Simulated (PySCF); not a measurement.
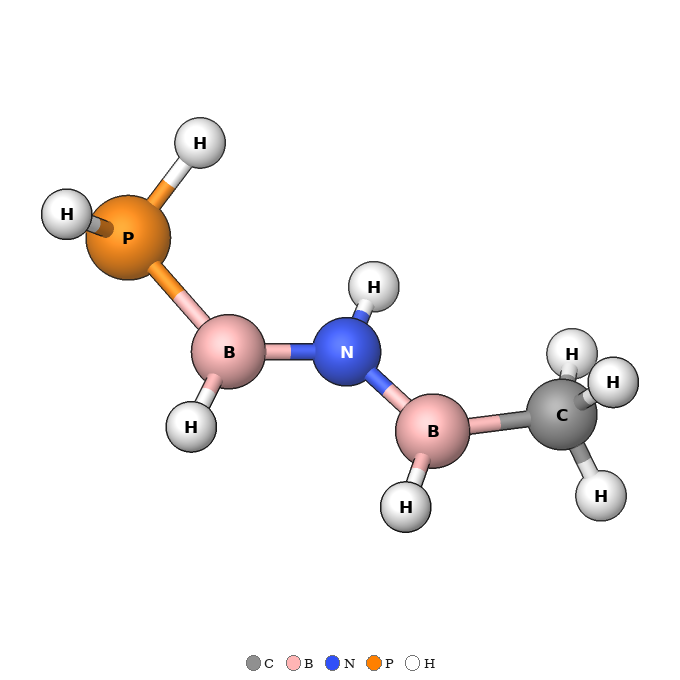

The geometry was computed by an optimisation with GFN2-xTB. No frequency run is at hand to confirm it as a minimum. Method: CAM-B3LYP/def2-SVPD, gas phase (PySCF 2.14.0). Excitations: vertical, linear response.

Computed properties:

The species is CH₈B₂NP (`CBNBP`).
- dipole moment: 1.45 D
- HOMO energy (Kohn–Sham orbital): −8.57 eV
- LUMO energy (Kohn–Sham orbital): 0.06 eV
- HOMO–LUMO gap: 8.62 eV
- mean static polarisability: 77.4 bohr³
- lowest vertical singlet excitation: 5.48 eV
- its oscillator strength: 0.135
- brightest of the 8 lowest singlets: 7.63 eV
- its oscillator strength: 0.27

The geometry is semi-empirical. Around B, P such bond lengths and angles can be off by a tenth of an ångström or more and by several degrees, and values that hang on the shape move with them.

The TDDFT CAM-B3LYP/def2-SVPD run behind this (13 atoms in its input) took 29 s (wall time) on one thread (processor not recorded).
